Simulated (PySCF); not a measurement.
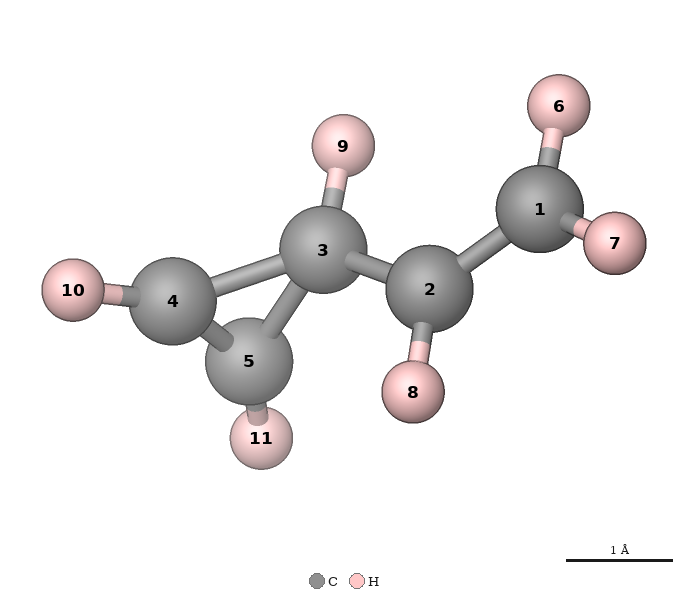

Orthographic view. Depth is shown by fading: the farther an atom, the more it takes the colour of the background. The geometry was computed by an optimisation with PBE0-D3(BJ)/def2-SVP. No frequency run is at hand to confirm it as a minimum.

Write a Z-matrix (Å, degrees) in the order of the atom numbers, with these reference atoms: 2 to 1; 3 to 2, 1; 4 to 3, 2, 1; 5 to 4, 3, 2; 6 to 1, 2, 3; 7 to 1, 6, 2; 8 to 2, 1, 7; 9 to 3, 2, 8; 10 to 4, 5, 3; 11 to 5, 4, 10.

```
C  
C    1   1.336
C    2   1.481   1   124.9
C    3   1.508   2   121.0   1  -150.0
C    4   1.295   3    64.6   2  -106.6
H    1   1.095   2   121.2   3     0.0
H    1   1.093   6   117.1   2   180.0
H    2   1.098   1   119.6   7     0.0
H    3   1.103   2   113.3   8   180.0
H    4   1.087   5   150.7   3  -178.9
H    5   1.087   4   150.7  10     0.0
```

The PBE0-D3(BJ)/def2-SVP geometry optimisation behind this (11 atoms in its input) took 15 s of wall time on one thread (processor not recorded).
